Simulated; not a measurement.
```tsv
atom	x (Å)	y (Å)	z (Å)
Si	-1.0975	-0.2406	-1.6032
Cl	0.5882	-0.0811	-0.3947
Cl	-2.3280	-1.6977	-0.7508
Cl	-0.4687	-0.9239	-3.4607
Si	-2.1675	1.8438	-1.6931
H	-2.3629	2.2866	-0.2689
H	-3.4776	1.7287	-2.4076
H	-1.2379	2.7968	-2.3911
O	-4.1375	-0.3506	-3.7394
C	-4.6185	-1.4585	-3.5451
C	-5.8867	-1.6433	-2.7288
C	-3.9659	-2.7198	-4.0806
H	-6.4092	-0.6759	-2.6147
H	-6.5636	-2.4031	-3.1689
H	-5.5991	-2.0105	-1.7198
H	-2.9945	-2.4742	-4.5457
H	-4.6300	-3.2000	-4.8305
H	-3.8170	-3.4585	-3.2659
```

At this geometry the atoms fall into two loosely joined parts.

Method: DFT PBE, Gaussian basis def2-SVP.

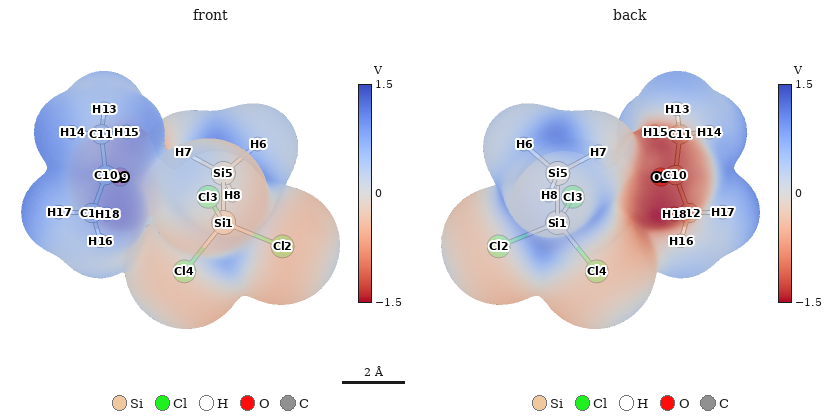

C$_{3}$H$_{9}$Cl$_{3}$OSi$_{2}$. The molecular electrostatic potential painted on the density surface at 0.002 e/bohr³, seen from the front and from behind; the colour scale runs from red (negative) to blue (positive).

Q: Where is the surface potential most negative and most positive?

A: The most negative region (about −1.4 V) lies over O9, the most positive (about +1.0 V) over Si1, Si5, H14 and H17. Cl3 shows a σ-hole: about +0.3 V at the tip opposite its bond, against about −0.1 V on its flanks. O9 is a likely acceptor of a hydrogen bond.

Cost: the PBE relaxation behind this (18 atoms in its input) took 8.9 min of wall time on 4 threads of AMD EPYC (Zen 3), with a peak memory of 0.34 GiB. Launch command: `dft run input.yaml --threads 4 --pin off --max-ram 10240MiB --backend cpu --events-out ev --progress --plain --runs-dir out`. The host was shared, so the time is rough. The program was a development build.
